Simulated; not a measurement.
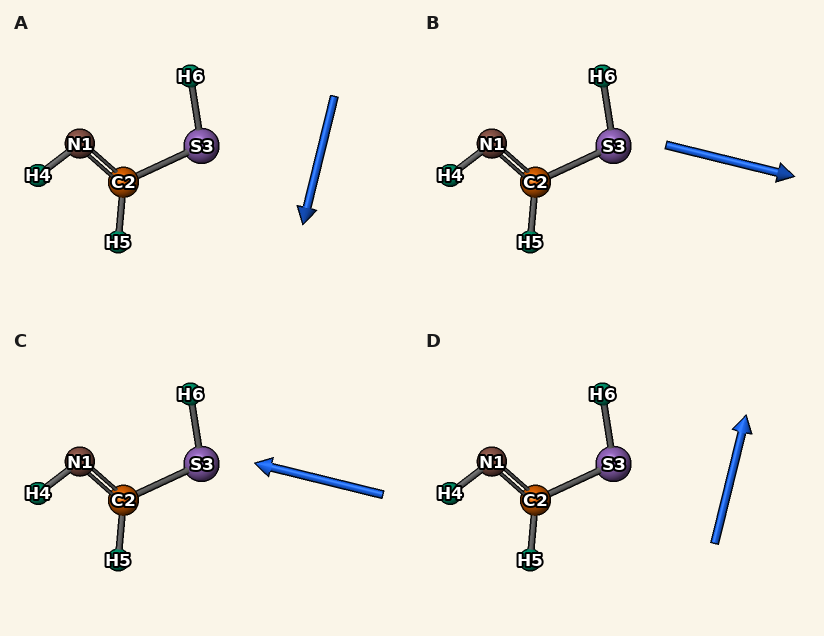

The same molecule four times, each with an arrow. Computed geometry: PBE0-D4/def2-TZVP optimisation. No frequency run is at hand to confirm it as a minimum. Method: RKS PBE0-D4/def2-TZVP.

> Which arrow points along the dipole moment, from the negative to the positive end?

A. The dipole moment is 1.34 D; it points from the side of H6 to the side of H5 (the outermost atoms at the two ends).

Timing: the PBE0-D4/def2-TZVP relaxation behind this (6 atoms in its input) needed 15 s of wall time on 2 threads of Intel Xeon Platinum 8488C. The host was shared, and the program was a development build.
